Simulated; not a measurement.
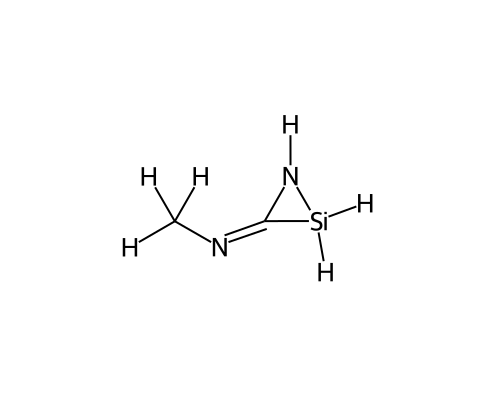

The drawing above gives the connectivity. The geometry was computed by an optimisation with PBE-D4/def2-SVP. No frequency run is at hand to confirm it as a minimum.

What does the molecule look like in three dimensions?

Formula C2H6N2Si. As SMILES it reads `C/N=C1\N[SiH2]1`. Independent rings (smallest set): 1 of 3 members. Among its groups: imine, Si–H bond, Si–N bond. Coordination, clear cases only: 1 C tetrahedral; 1 N bent.

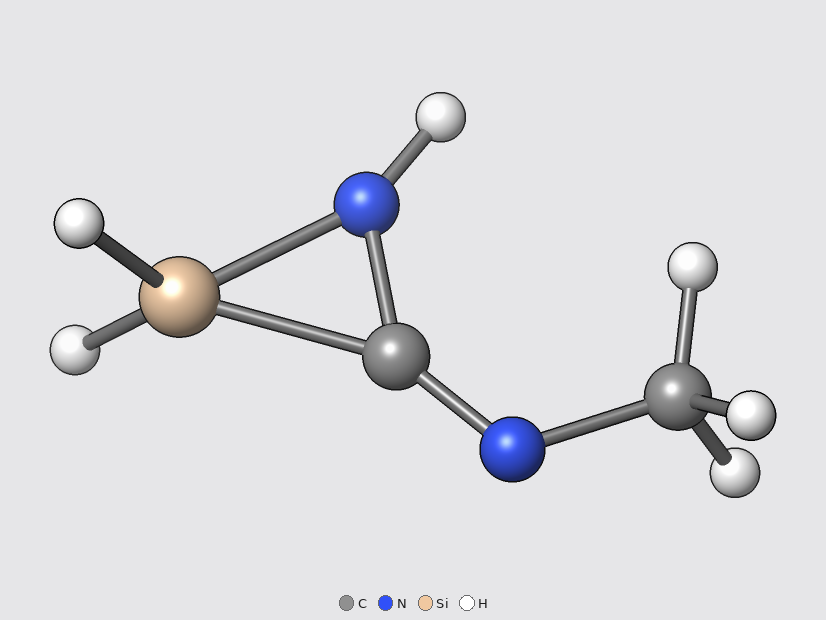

Timing: the calculation behind this (11 atoms in its input) took 13 s of wall time on 4 threads of Arm Neoverse V2. The host was shared, so the time is rough. The program was a development build.
